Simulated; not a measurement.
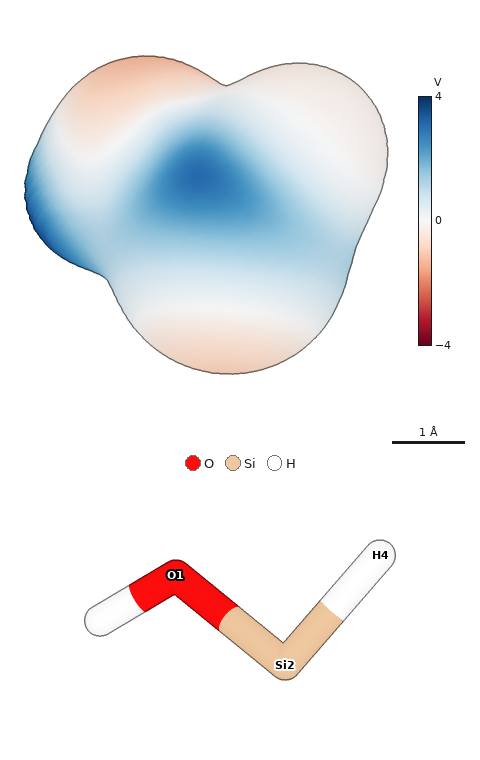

The picture shows: H₂OSi (SMILES O[SiH]). The electrostatic potential painted on the density surface at 0.004 e/bohr³, seen at a tilt; the colour scale runs from red (negative) to blue (positive). The bare structure is drawn below in the same view.

Geometry: PBE0-D4/def2-TZVP.

Theory: isolated molecule in a Gaussian basis; Kohn-Sham density functional theory, functional PBE0.

Question: Which sites attract a positive test charge, and which a negative one?

Answer: A positive charge is drawn to the negative regions and a negative charge to the positive ones. The most negative region (about −1.3 V) lies over O1, the most positive (about +3.8 V) over H3. O1 is a likely acceptor of a hydrogen bond.

Question: What dipole moment does the calculation give?

Answer: Its dipole moment is 1.14 D.

Time and hardware: the run behind this (4 atoms in its input) needed 0.91 s of wall time on one thread of Intel Xeon 6975P-C (Granite Rapids). The host was shared, and the program was a development build.
